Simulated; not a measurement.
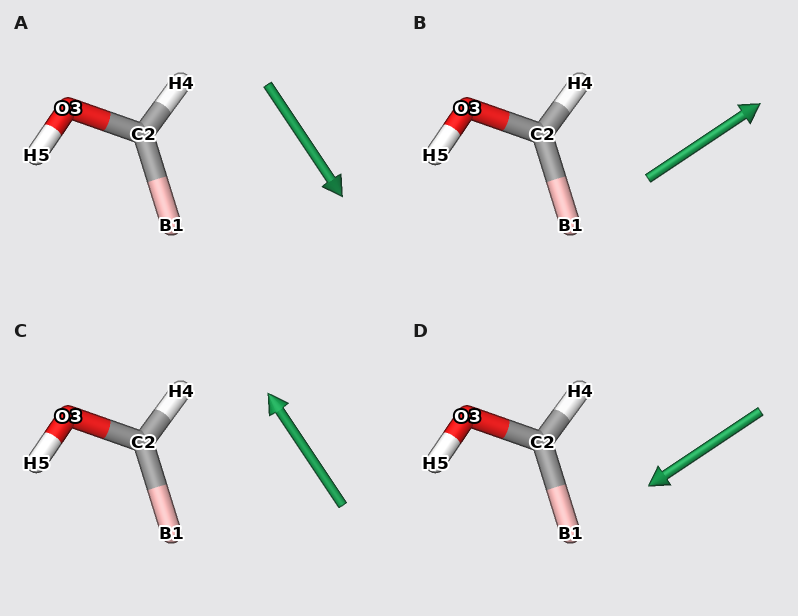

The same molecule four times, each with an arrow. The species is neutral and a spin doublet. Computed geometry: PBE0-D4/def2-TZVP optimisation. No frequency run is at hand to confirm it as a minimum. Level of theory: UKS PBE0-D4/def2-TZVP.

### Which arrow points along the dipole moment, from the negative to the positive end?

C. The dipole moment is 2.50 D; it points from the side of B1 to the side of O3 (the outermost atoms at the two ends).

The determinant isn't a pure spin state (⟨S²⟩ up to 1.01).

Time and hardware: a run of the PBE0-D4/def2-TZVP relaxation behind this (5 atoms in its input) took 77 s (wall time) on 2 threads of Arm Neoverse V2. The host was shared, and the program was a development build.
